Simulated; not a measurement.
Geometry relaxation of Bi$_{2}$Sr$_{6}$Zr$_{8}$O$_{24}$ (part 1 of 2)

- system: Bi$_{2}$Sr$_{6}$Zr$_{8}$O$_{24}$ (defect cell, 40 atoms in the cell)
- method: DFT, PBEsol, PAW, plane waves

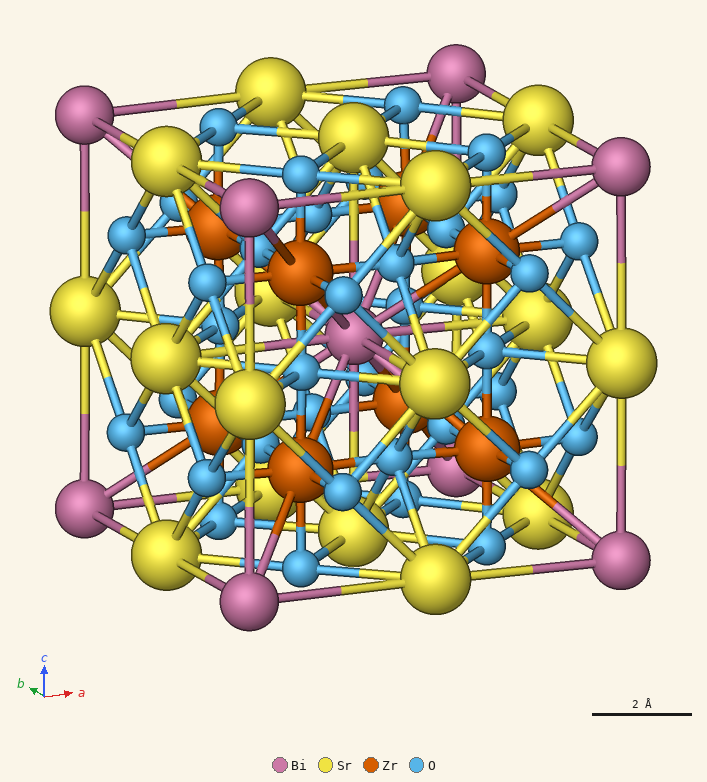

**Figure 1.** The starting structure (ball-and-stick view of the cell of the calculation, seen slightly off an axis).

**Input**
```yaml
crystal:
  lattice:
    - [8.260000, 0.000000, 0.000000]
    - [0.000000, 8.260000, 0.000000]
    - [0.000000, 0.000000, 8.260000]
  atoms:
    - { symbol: Bi, position: [0.996495, 0.994835, 0.999164] }
    - { symbol: Bi, position: [0.503668, 0.502329, 0.502526] }
    - { symbol: Sr, position: [0.999647, 0.997474, 0.499455] }
    - { symbol: Sr, position: [0.998034, 0.500682, 0.997660] }
    - { symbol: Sr, position: [0.996023, 0.499284, 0.497384] }
    - { symbol: Sr, position: [0.499294, 0.998548, 0.002010] }
    - { symbol: Sr, position: [0.499077, 0.002534, 0.497799] }
    - { symbol: Sr, position: [0.502814, 0.503853, 0.004380] }
    - { symbol: Zr, position: [0.247337, 0.250350, 0.247701] }
    - { symbol: Zr, position: [0.246979, 0.250837, 0.747902] }
    - { symbol: Zr, position: [0.248741, 0.746695, 0.249720] }
    - { symbol: Zr, position: [0.246545, 0.749728, 0.746237] }
    - { symbol: Zr, position: [0.750199, 0.251260, 0.248238] }
    - { symbol: Zr, position: [0.750076, 0.253434, 0.749415] }
    - { symbol: Zr, position: [0.750294, 0.745575, 0.252640] }
    - { symbol: Zr, position: [0.755937, 0.749664, 0.752250] }
    - { symbol: O, position: [0.247775, 0.247657, 0.997844] }
    - { symbol: O, position: [0.249447, 0.246710, 0.496934] }
    - { symbol: O, position: [0.249231, 0.750821, 0.999608] }
    - { symbol: O, position: [0.252524, 0.748010, 0.495960] }
    - { symbol: O, position: [0.748934, 0.251330, 0.000559] }
    - { symbol: O, position: [0.748389, 0.249326, 0.498993] }
    - { symbol: O, position: [0.745899, 0.752446, 0.002725] }
    - { symbol: O, position: [0.750099, 0.752306, 0.493177] }
    - { symbol: O, position: [0.995105, 0.249150, 0.253108] }
    - { symbol: O, position: [0.998999, 0.254418, 0.748020] }
    - { symbol: O, position: [0.000941, 0.753721, 0.249201] }
    - { symbol: O, position: [0.000965, 0.748923, 0.750920] }
    - { symbol: O, position: [0.500365, 0.255987, 0.252301] }
    - { symbol: O, position: [0.500817, 0.245558, 0.747126] }
    - { symbol: O, position: [0.500432, 0.751103, 0.248470] }
    - { symbol: O, position: [0.502756, 0.749689, 0.752010] }
    - { symbol: O, position: [0.249363, 0.998661, 0.250104] }
    - { symbol: O, position: [0.252879, 0.001343, 0.748515] }
    - { symbol: O, position: [0.250028, 0.498332, 0.253004] }
    - { symbol: O, position: [0.245260, 0.499007, 0.750834] }
    - { symbol: O, position: [0.750986, 0.999170, 0.253639] }
    - { symbol: O, position: [0.751067, 0.996508, 0.753479] }
    - { symbol: O, position: [0.751158, 0.502712, 0.247715] }
    - { symbol: O, position: [0.749317, 0.498287, 0.748062] }
  symmetry: { detect: false }
kpoints:
  mp_grid: { grid: [1, 1, 1], shift: [0.25, 0.25, 0.25] }
hamiltonian:
  xc: pbesol
scf:
  occupations: { method: fermi_dirac, width: 0.01 }
relax:
  f_tol: 0.03
  max_steps: 80
  escape_saddle: false
  adjacent_minimum: "off"
output:
  forces: true
  eigenvalues: true
  populations: true
```

Machine: 8 threads of Intel Xeon, 14 GiB of memory available, shared host.

Launch command:
```bash
dft run in.yaml --threads 8 --pin off --max-ram 13300MiB --runs-dir r --events-out ev --progress --plain
```

**The program's output**
```
Pseudopotentials: kind: paw
Functional definition: PBEsol
  exchange = pbesol_x
  correlation = pbesol_c
Crystal: 40 atoms, lattice volume = 563.560 Å³
Basis set: ecut = 420 eV, 11067 PW (Γ), exchange–correlation on 120×120×120 points (8 copies of the dense FFT grid, shifted against one another)
Bands: 205, of which v1, the nominal top of the filled ones, is band 165 counted from 1 (164 counted from 0)
Symmetry: 1 space group operations
k-points: 1
Non-local potential: Bi, projectors of the file, l = 0: 2, l = 1: 2, l = 2: 2, l = 3: 2
Non-local potential: Sr, projectors of the file, l = 0: 3, l = 1: 2, l = 2: 2
Non-local potential: Zr, projectors of the file, l = 0: 3, l = 1: 2, l = 2: 2, l = 3: 2
Non-local potential: O, projectors of the file, l = 0: 2, l = 1: 2, l = 2: 1
PAW form: soft (Blöchl's): semilocal exchange-correlation on the pseudo side does not see the compensation charge
PAW frozen core: Bi, regenerated for the run's functional, and the local potential with it (the file was generated under x = pbe(κ = 0.804, μ = 0.2195149727645171), c = pbe(β = 0.06672455060314922))
PAW frozen core: Sr, regenerated for the run's functional, and the local potential with it (the file was generated under x = pbe(κ = 0.804, μ = 0.2195149727645171), c = pbe(β = 0.06672455060314922))
PAW frozen core: Zr, regenerated for the run's functional, and the local potential with it (the file was generated under x = pbe(κ = 0.804, μ = 0.2195149727645171), c = pbe(β = 0.06672455060314922))
PAW frozen core: O, regenerated for the run's functional, and the local potential with it (the file was generated under x = pbe(κ = 0.804, μ = 0.2195149727645171), c = pbe(β = 0.06672455060314922))
PAW one-centre angular grid: Bi, 590 points (default); XC on 64 Gauss nodes
PAW one-centre angular grid: Sr, 110 points (default); XC on 64 Gauss nodes
PAW one-centre angular grid: Zr, 590 points (default); XC on 64 Gauss nodes
PAW one-centre angular grid: O, 110 points (default); XC on 64 Gauss nodes
Initial density: superposition of atomic densities (neutral atoms: chi_scale 0, normalization atom), corrected by the library's trained network
Initial wavefunctions: pseudopotential atomic-orbital guess
Functional: x = pbesol(κ = 0.804, μ = 0.12345679012345678), c = pbesol(β = 0.046)
SCF iter   1: F=—  HF=-91984.871092 eV  |F-HF|=—  |Δ(HF+E_count)|=         —  Δρ=2.00e-2  dr2=2.55e0  ethr=1.77e-3  ⟨swp⟩=8.0  Hψ=1001  notcnv=0  defer=11
preconditioner: auto → Resta (q_TF=auto, 2.495 Å⁻¹)  ε∞=4.7  [insulator: Δε(μ)=0.047 eV  Ē_g=12.374 eV  σ=0.010 eV  W_gap=0.83  n_scr=146 (ndim 8)  ℏωp=23.9 eV  f_vac=0.001  D(μ)=31.56/eV (n_scr^D=304)  ε∞_Penn≈4.7]
SCF iter   2: F=—  HF=-91984.377232 eV  |F-HF|=—  |Δ(HF+E_count)|=   4.94e-1  Δρ=7.54e-3  dr2=5.56e-1  ethr=7.73e-4  ⟨swp⟩=2.0  Hψ=314  notcnv=0  defer=29
preconditioner: auto → Kerker (q_TF=auto, 2.495 Å⁻¹)  [metal: Δε(μ)=0.022 eV  Ē_g=12.467 eV  σ=0.010 eV  W_gap=0.50  n_scr=146 (ndim 8)  ℏωp=23.9 eV  f_vac=0.001  D(μ)=76.73/eV (n_scr^D=1188)]
SCF iter   3: F=—  HF=-91984.328868 eV  |F-HF|=—  |Δ(HF+E_count)|=   4.84e-2  Δρ=5.97e-3  dr2=3.80e-1  ethr=1.68e-4  ⟨swp⟩=2.0  Hψ=182  notcnv=0  defer=29
SCF iter   4: F=—  HF=-91984.294786 eV  |F-HF|=—  |Δ(HF+E_count)|=   3.41e-2  Δρ=2.01e-3  dr2=5.24e-2  ethr=1.15e-4  ⟨swp⟩=2.0  Hψ=182  notcnv=0  defer=29
SCF iter   5: F=—  HF=-91984.285057 eV  |F-HF|=—  |Δ(HF+E_count)|=   9.73e-3  Δρ=1.88e-3  dr2=4.67e-2  ethr=1.59e-5  ⟨swp⟩=3.0  Hψ=264  notcnv=0  defer=29
SCF iter   6: F=—  HF=-91984.280909 eV  |F-HF|=—  |Δ(HF+E_count)|=   4.15e-3  Δρ=1.38e-3  dr2=1.95e-2  ethr=1.42e-5  ⟨swp⟩=3.0  Hψ=244  notcnv=0  defer=29
SCF iter   7: F=—  HF=-91984.279097 eV  |F-HF|=—  |Δ(HF+E_count)|=   1.81e-3  Δρ=3.44e-4  dr2=1.23e-3  ethr=5.91e-6  ⟨swp⟩=2.0  Hψ=177  notcnv=0  defer=29
SCF iter   8: F=—  HF=-91984.278949 eV  |F-HF|=—  |Δ(HF+E_count)|=   1.48e-4  Δρ=3.23e-4  dr2=8.22e-4  ethr=3.72e-7  ⟨swp⟩=2.0  Hψ=253  notcnv=0  defer=29
SCF iter   9: F=—  HF=-91984.278877 eV  |F-HF|=—  |Δ(HF+E_count)|=   7.22e-5  Δρ=7.98e-5  dr2=9.28e-5  ethr=2.49e-7  ⟨swp⟩=2.0  Hψ=177  notcnv=0  defer=29
SCF iter  10: F=—  HF=-91984.278868 eV  |F-HF|=—  |Δ(HF+E_count)|=   8.96e-6  Δρ=5.62e-5  dr2=6.02e-5  ethr=2.81e-8  ⟨swp⟩=2.0  Hψ=178  notcnv=0  defer=29
SCF iter  11: F=—  HF=-91984.278863 eV  |F-HF|=—  |Δ(HF+E_count)|=   5.01e-6  Δρ=4.49e-5  dr2=2.78e-5  ethr=1.82e-8  ⟨swp⟩=2.0  Hψ=177  notcnv=0  defer=29
SCF iter  12: F=-91984.278850 eV  HF=-91984.278859 eV  |F-HF|=9.77e-6  |Δ(HF+E_count)|=   3.72e-6  Δρ=2.89e-5  dr2=1.24e-5  ethr=6.82e-9  ⟨swp⟩=15.0  Hψ=1170  notcnv=0
SCF 1 converged in 12 iterations: F = -91984.278850 eV  dr2 = 1.24e-5
  greatest PAW one-centre occupation: 0.996 electrons in one spin orbital (limit 2), on the Zr atom at site 14 (counted from 0), in its partial waves of l = 0
relax step   1: F+E_penalty+E_count = -91984.27884958 eV  Δ(F+E_penalty+E_count) = +0.000e0 eV  max|allowed force component| = 1.716e0 eV/Å  Δτ_max = 0.0000 Å  (12 SCF iters, dr2 threshold 2.25e-5 eV, accepted)
Initial density: handed on by an earlier stage of this run
Initial wavefunctions: those handed on with the density
iter 1 solved again at ethr=6.89e-4 eV; its pass at ethr=3.10e-3 eV (dr2=2.27e0 eV) is discarded
SCF iter   1: F=—  HF=-91984.776849 eV  |F-HF|=—  |Δ(HF+E_count)|=         —  Δρ=1.33e-2  dr2=2.33e0  ethr=6.89e-4  ⟨swp⟩=2.0  Hψ=673  notcnv=0  defer=29
preconditioner: auto → Resta (q_TF=auto, 2.495 Å⁻¹)  ε∞=4.3  [insulator: Δε(μ)=0.080 eV  Ē_g=13.691 eV  σ=0.010 eV  W_gap=0.96  n_scr=146 (ndim 8)  ℏωp=24.9 eV  f_vac=0.001  D(μ)=7.11/eV (n_scr^D=26)  ε∞_Penn≈4.3]
SCF iter   2: F=—  HF=-91984.633903 eV  |F-HF|=—  |Δ(HF+E_count)|=   1.43e-1  Δρ=1.18e-2  dr2=2.59e0  ethr=6.89e-4  ⟨swp⟩=2.0  Hψ=183  notcnv=0  defer=29
SCF iter   3: F=—  HF=-91984.586227 eV  |F-HF|=—  |Δ(HF+E_count)|=   4.77e-2  Δρ=9.69e-3  dr2=2.01e0  ethr=6.89e-4  ⟨swp⟩=2.0  Hψ=177  notcnv=0  defer=29
SCF iter   4: F=—  HF=-91984.532740 eV  |F-HF|=—  |Δ(HF+E_count)|=   5.35e-2  Δρ=3.66e-3  dr2=1.52e-1  ethr=6.09e-4  ⟨swp⟩=1.0  Hψ=176  notcnv=0  defer=29
SCF iter   5: F=—  HF=-91984.524083 eV  |F-HF|=—  |Δ(HF+E_count)|=   8.66e-3  Δρ=1.84e-3  dr2=4.75e-2  ethr=4.61e-5  ⟨swp⟩=2.0  Hψ=184  notcnv=0  defer=29
relax step   2: F+E_penalty+E_count = -91984.52116747 eV  Δ(F+E_penalty+E_count) = -2.423e-1 eV  max|allowed force component| = 8.779e-1 eV/Å  Δτ_max = 0.1948 Å  (11 SCF iters, dr2 threshold 1.00e-4 eV, accepted)
preconditioner: auto → Resta (q_TF=auto, 2.495 Å⁻¹)  ε∞=4.3  [insulator: Δε(μ)=0.030 eV  Ē_g=13.683 eV  σ=0.010 eV  W_gap=0.64  n_scr=146 (ndim 8)  ℏωp=24.9 eV  f_vac=0.000  D(μ)=59.05/eV (n_scr^D=750)  ε∞_Penn≈4.3]
relax step   3: F+E_penalty+E_count = -91984.77863221 eV  Δ(F+E_penalty+E_count) = -2.575e-1 eV  max|allowed force component| = 4.070e-1 eV/Å  Δτ_max = 0.1080 Å  (10 SCF iters, dr2 threshold 4.82e-5 eV, accepted)
preconditioner: auto → Resta (q_TF=auto, 2.495 Å⁻¹)  ε∞=4.3  [insulator: Δε(μ)=0.097 eV  Ē_g=13.686 eV  σ=0.010 eV  W_gap=0.98  n_scr=146 (ndim 8)  ℏωp=24.9 eV  f_vac=0.000  D(μ)=3.08/eV (n_scr^D=6)  ε∞_Penn≈4.3]
relax step   4: F+E_penalty+E_count = -91985.07075046 eV  Δ(F+E_penalty+E_count) = -2.921e-1 eV  max|allowed force component| = 4.344e-1 eV/Å  Δτ_max = 0.1307 Å  (24 SCF iters, dr2 threshold 3.56e-5 eV, accepted)
preconditioner: auto → Resta (q_TF=auto, 2.495 Å⁻¹)  ε∞=4.3  [insulator: Δε(μ)=0.154 eV  Ē_g=13.657 eV  σ=0.010 eV  W_gap=1.00  n_scr=146 (ndim 8)  ℏωp=24.9 eV  f_vac=0.000  D(μ)=0.18/eV (n_scr^D=0)  ε∞_Penn≈4.3]
relax step   5: F+E_penalty+E_count = -91985.43819034 eV  Δ(F+E_penalty+E_count) = -3.674e-1 eV  max|allowed force component| = 3.734e-1 eV/Å  Δτ_max = 0.1913 Å  (20 SCF iters, dr2 threshold 4.05e-5 eV, accepted)
preconditioner: auto → Resta (q_TF=auto, 2.495 Å⁻¹)  ε∞=4.3  [insulator: Δε(μ)=0.160 eV  Ē_g=13.664 eV  σ=0.010 eV  W_gap=1.00  n_scr=146 (ndim 8)  ℏωp=24.9 eV  f_vac=0.001  D(μ)=0.13/eV (n_scr^D=0)  ε∞_Penn≈4.3]
relax step   6: F+E_penalty+E_count = -91985.67500190 eV  Δ(F+E_penalty+E_count) = -2.368e-1 eV  max|allowed force component| = 4.409e-1 eV/Å  Δτ_max = 0.1483 Å  (13 SCF iters, dr2 threshold 1.00e-4 eV, accepted)
preconditioner: auto → Resta (q_TF=auto, 2.495 Å⁻¹)  ε∞=4.3  [insulator: Δε(μ)=0.357 eV  Ē_g=13.643 eV  σ=0.010 eV  W_gap=1.00  n_scr=146 (ndim 8)  ℏωp=24.9 eV  f_vac=0.001  D(μ)=0.00/eV (n_scr^D=0)  ε∞_Penn≈4.3]
relax step   7: F+E_penalty+E_count = -91986.05826512 eV  Δ(F+E_penalty+E_count) = -3.833e-1 eV  max|allowed force component| = 6.524e-1 eV/Å  Δτ_max = 0.1951 Å  (15 SCF iters, dr2 threshold 1.00e-4 eV, accepted)
preconditioner: auto → Resta (q_TF=auto, 2.495 Å⁻¹)  ε∞=4.3  [insulator: Δε(μ)=0.700 eV  Ē_g=13.624 eV  σ=0.010 eV  W_gap=1.00  n_scr=146 (ndim 8)  ℏωp=24.9 eV  f_vac=0.001  D(μ)=0.00/eV (n_scr^D=0)  ε∞_Penn≈4.3]
relax step   8: F+E_penalty+E_count = -91986.53447534 eV  Δ(F+E_penalty+E_count) = -4.762e-1 eV  max|allowed force component| = 1.463e0 eV/Å  Δτ_max = 0.1949 Å  (21 SCF iters, dr2 threshold 1.00e-4 eV, accepted)
preconditioner: auto → Resta (q_TF=auto, 2.495 Å⁻¹)  ε∞=4.4  [insulator: Δε(μ)=1.260 eV  Ē_g=13.588 eV  σ=0.010 eV  W_gap=1.00  n_scr=146 (ndim 8)  ℏωp=24.9 eV  f_vac=0.002  D(μ)=0.00/eV (n_scr^D=0)  ε∞_Penn≈4.4]
relax step   9: F+E_penalty+E_count = -91987.31135173 eV  Δ(F+E_penalty+E_count) = -7.769e-1 eV  max|allowed force component| = 9.748e-1 eV/Å  Δτ_max = 0.1947 Å  (6 SCF iters, dr2 threshold 1.00e-4 eV, accepted)
preconditioner: auto → Resta (q_TF=auto, 2.495 Å⁻¹)  ε∞=4.4  [insulator: Δε(μ)=1.124 eV  Ē_g=13.580 eV  σ=0.010 eV  W_gap=1.00  n_scr=146 (ndim 8)  ℏωp=24.9 eV  f_vac=0.001  D(μ)=0.00/eV (n_scr^D=0)  ε∞_Penn≈4.4]
relax step  10: F+E_penalty+E_count = -91987.88559876 eV  Δ(F+E_penalty+E_count) = -5.742e-1 eV  max|allowed force component| = 9.385e-1 eV/Å  Δτ_max = 0.1950 Å  (6 SCF iters, dr2 threshold 1.00e-4 eV, accepted)
preconditioner: auto → Resta (q_TF=auto, 2.495 Å⁻¹)  ε∞=4.4  [insulator: Δε(μ)=1.224 eV  Ē_g=13.576 eV  σ=0.010 eV  W_gap=1.00  n_scr=146 (ndim 8)  ℏωp=24.9 eV  f_vac=0.001  D(μ)=0.00/eV (n_scr^D=0)  ε∞_Penn≈4.4]
relax step  11: F+E_penalty+E_count = -91988.34887270 eV  Δ(F+E_penalty+E_count) = -4.633e-1 eV  max|allowed force component| = 4.508e-1 eV/Å  Δτ_max = 0.2000 Å  (6 SCF iters, dr2 threshold 1.00e-4 eV, accepted)
preconditioner: auto → Resta (q_TF=auto, 2.495 Å⁻¹)  ε∞=4.4  [insulator: Δε(μ)=1.235 eV  Ē_g=13.542 eV  σ=0.010 eV  W_gap=1.00  n_scr=146 (ndim 8)  ℏωp=24.9 eV  f_vac=0.001  D(μ)=0.00/eV (n_scr^D=0)  ε∞_Penn≈4.4]
relax step  12: F+E_penalty+E_count = -91988.38041858 eV  Δ(F+E_penalty+E_count) = -3.155e-2 eV  max|allowed force component| = 5.236e-1 eV/Å  Δτ_max = 0.1953 Å  (6 SCF iters, dr2 threshold 4.69e-5 eV, accepted)
preconditioner: auto → Resta (q_TF=auto, 2.495 Å⁻¹)  ε∞=4.4  [insulator: Δε(μ)=1.184 eV  Ē_g=13.560 eV  σ=0.010 eV  W_gap=1.00  n_scr=146 (ndim 8)  ℏωp=24.9 eV  f_vac=0.001  D(μ)=0.00/eV (n_scr^D=0)  ε∞_Penn≈4.4]
relax step  13: F+E_penalty+E_count = -91988.42327869 eV  Δ(F+E_penalty+E_count) = -4.286e-2 eV  max|allowed force component| = 6.594e-1 eV/Å  Δτ_max = 0.2000 Å  (6 SCF iters, dr2 threshold 6.32e-5 eV, accepted)
preconditioner: auto → Resta (q_TF=auto, 2.495 Å⁻¹)  ε∞=4.4  [insulator: Δε(μ)=1.347 eV  Ē_g=13.552 eV  σ=0.010 eV  W_gap=1.00  n_scr=146 (ndim 8)  ℏωp=24.9 eV  f_vac=0.001  D(μ)=0.00/eV (n_scr^D=0)  ε∞_Penn≈4.4]
relax step  14: F+E_penalty+E_count = -91988.08250813 eV  Δ(F+E_penalty+E_count) = +3.408e-1 eV  max|allowed force component| = 1.559e0 eV/Å  Δτ_max = 0.2000 Å  (6 SCF iters, dr2 threshold 1.00e-4 eV, rejected (line search))
preconditioner: auto → Resta (q_TF=auto, 2.495 Å⁻¹)  ε∞=4.4  [insulator: Δε(μ)=1.292 eV  Ē_g=13.548 eV  σ=0.010 eV  W_gap=1.00  n_scr=146 (ndim 8)  ℏωp=24.9 eV  f_vac=0.001  D(μ)=0.00/eV (n_scr^D=0)  ε∞_Penn≈4.4]
relax step  15: F+E_penalty+E_count = -91988.54829611 eV  Δ(F+E_penalty+E_count) = -1.250e-1 eV  max|allowed force component| = 2.094e-1 eV/Å  Δτ_max = 0.0973 Å  (7 SCF iters, accepted)
preconditioner: auto → Resta (q_TF=auto, 2.495 Å⁻¹)  ε∞=4.4  [insulator: Δε(μ)=1.353 eV  Ē_g=13.575 eV  σ=0.010 eV  W_gap=1.00  n_scr=146 (ndim 8)  ℏωp=24.9 eV  f_vac=0.001  D(μ)=0.00/eV (n_scr^D=0)  ε∞_Penn≈4.4]
relax step  16: F+E_penalty+E_count = -91988.55838924 eV  Δ(F+E_penalty+E_count) = -1.009e-2 eV  max|allowed force component| = 1.400e-1 eV/Å  Δτ_max = 0.1000 Å  (6 SCF iters, dr2 threshold 4.42e-6 eV, accepted)
preconditioner: auto → Resta (q_TF=auto, 2.495 Å⁻¹)  ε∞=4.4  [insulator: Δε(μ)=1.353 eV  Ē_g=13.562 eV  σ=0.010 eV  W_gap=1.00  n_scr=146 (ndim 8)  ℏωp=24.9 eV  f_vac=0.001  D(μ)=0.00/eV (n_scr^D=0)  ε∞_Penn≈4.4]
relax step  17: F+E_penalty+E_count = -91988.57844381 eV  Δ(F+E_penalty+E_count) = -2.005e-2 eV  max|allowed force component| = 1.125e-1 eV/Å  Δτ_max = 0.0315 Å  (6 SCF iters, dr2 threshold 1.98e-6 eV, accepted)
preconditioner: auto → Resta (q_TF=auto, 2.495 Å⁻¹)  ε∞=4.4  [insulator: Δε(μ)=1.338 eV  Ē_g=13.561 eV  σ=0.010 eV  W_gap=1.00  n_scr=146 (ndim 8)  ℏωp=24.9 eV  f_vac=0.001  D(μ)=0.00/eV (n_scr^D=0)  ε∞_Penn≈4.4]
relax step  18: F+E_penalty+E_count = -91988.59057783 eV  Δ(F+E_penalty+E_count) = -1.213e-2 eV  max|allowed force component| = 8.344e-2 eV/Å  Δτ_max = 0.0377 Å  (6 SCF iters, dr2 threshold 5.65e-6 eV, accepted)
preconditioner: auto → Resta (q_TF=auto, 2.495 Å⁻¹)  ε∞=4.4  [insulator: Δε(μ)=1.348 eV  Ē_g=13.571 eV  σ=0.010 eV  W_gap=1.00  n_scr=146 (ndim 8)  ℏωp=24.9 eV  f_vac=0.001  D(μ)=0.00/eV (n_scr^D=0)  ε∞_Penn≈4.4]
relax step  19: F+E_penalty+E_count = -91988.60143846 eV  Δ(F+E_penalty+E_count) = -1.086e-2 eV  max|allowed force component| = 7.098e-2 eV/Å  Δτ_max = 0.0822 Å  (6 SCF iters, dr2 threshold 3.83e-6 eV, accepted)
preconditioner: auto → Resta (q_TF=auto, 2.495 Å⁻¹)  ε∞=4.4  [insulator: Δε(μ)=1.338 eV  Ē_g=13.559 eV  σ=0.010 eV  W_gap=1.00  n_scr=146 (ndim 8)  ℏωp=24.9 eV  f_vac=0.001  D(μ)=0.00/eV (n_scr^D=0)  ε∞_Penn≈4.4]
relax step  20: F+E_penalty+E_count = -91988.60698391 eV  Δ(F+E_penalty+E_count) = -5.545e-3 eV  max|allowed force component| = 5.576e-2 eV/Å  Δτ_max = 0.0151 Å  (6 SCF iters, dr2 threshold 2.77e-6 eV, accepted)
preconditioner: auto → Resta (q_TF=auto, 2.495 Å⁻¹)  ε∞=4.4  [insulator: Δε(μ)=1.334 eV  Ē_g=13.562 eV  σ=0.010 eV  W_gap=1.00  n_scr=146 (ndim 8)  ℏωp=24.9 eV  f_vac=0.001  D(μ)=0.00/eV (n_scr^D=0)  ε∞_Penn≈4.4]
```

The PBEsol relaxation behind this (40 atoms in its input) took 70 s of wall time on 8 threads of Intel Xeon Platinum 8488C. The machine was shared, and the program was a development build.
